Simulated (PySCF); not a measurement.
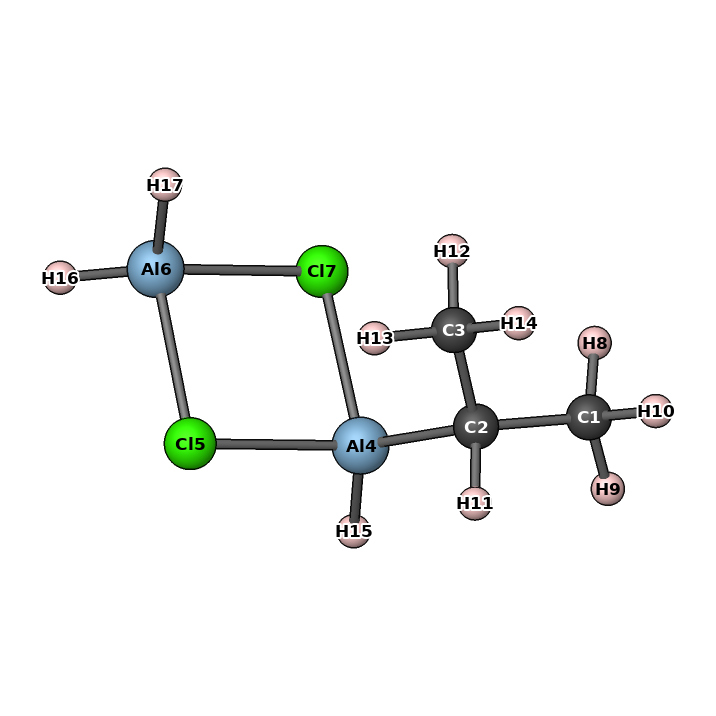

The questions are on ESP-fitted charges. The geometry was computed by an optimisation with PBE0-D3(BJ)/def2-SVP. No frequency run is at hand to confirm it as a minimum. Properties computed with PBE0/pcSseg-1 in acetonitrile (IEF-PCM) (PySCF 2.14.0).

Give the ESP-fitted charges atom by atom.

```
atom  value (e)
  C1      −0.51
  C2       0.36
  C3      −0.46
 Al4       0.57
 Cl5      −0.26
 Al6       0.83
 Cl7      −0.26
  H8       0.13
  H9       0.10
 H10       0.10
 H11      −0.05
 H12       0.07
 H13       0.06
 H14       0.11
 H15      −0.25
 H16      −0.28
 H17      −0.27
```

The PBE0/pcSseg-1 NMR shielding run behind this (17 atoms in its input) took 57 s (wall time) on one thread (processor not recorded).
